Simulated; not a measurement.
The magnon branches computed for 1 ML Co on Ir(111), fcc site, 1 substrate layers.

Computed with an electronic-structure code: PBEsol; plane-wave spin-polarised DFT, collinear, PAW, exchange couplings from one run's states; PAW set soft_1. Settings: cutoff 420 eV, 18×18×1 k-mesh, Fermi-Dirac occupations, smearing width 0.05 eV, search for lower states off, 32×32×1 mesh for the sums, bands up to c34, PAW set soft 1, starting moments 0.5 2.1 μB. The run is spin-polarised, with a total moment of 2.62 μB a cell. The program's warnings: stability check not made and structure snapped to symmetry. Functional: PBEsol. The state is ferromagnetic and need not be the lowest. Couplings at constrained moments. The program's own search for lower states was off in the run that this rests on.

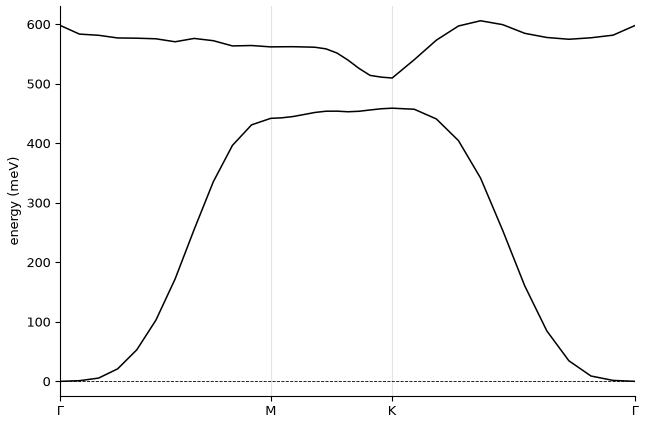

Magnon branches along the path.

Q: What does this show?

The highest branch reaches 606 meV on this path, between K and Γ. No branch goes negative on this path. Without anisotropy a common turn of all spins costs nothing, so the lowest branch starts at zero at Γ.

Adiabatic magnons with no anisotropy gap and no damping. The magnon branches at the labelled points (meV):

| point | branch 1 | branch 2 |
| --- | --- | --- |
| Γ | 0.0 | 598.0 |
| M | 441.9 | 562.0 |
| K | 459.0 | 509.7 |
| Γ | 0.0 | 598.0 |

Cost of the run (SCF, exchange couplings and bands, from a saved state, PBEsol, spin-polarised, CoIr, 2 atoms, k-mesh 18×18×1, cutoff 420 eV): 7.8 min of wall time on 4 threads of Arm Neoverse V2, shared host. The earlier runs whose files it reads are not counted.

[Hosts, paths, dates, database ids (printed as entryN), source tags and the programs' standing remarks are cut or masked in the printed files.]

[Where a cell is said to come from a database of computed structures, the database is the Materials Project.]
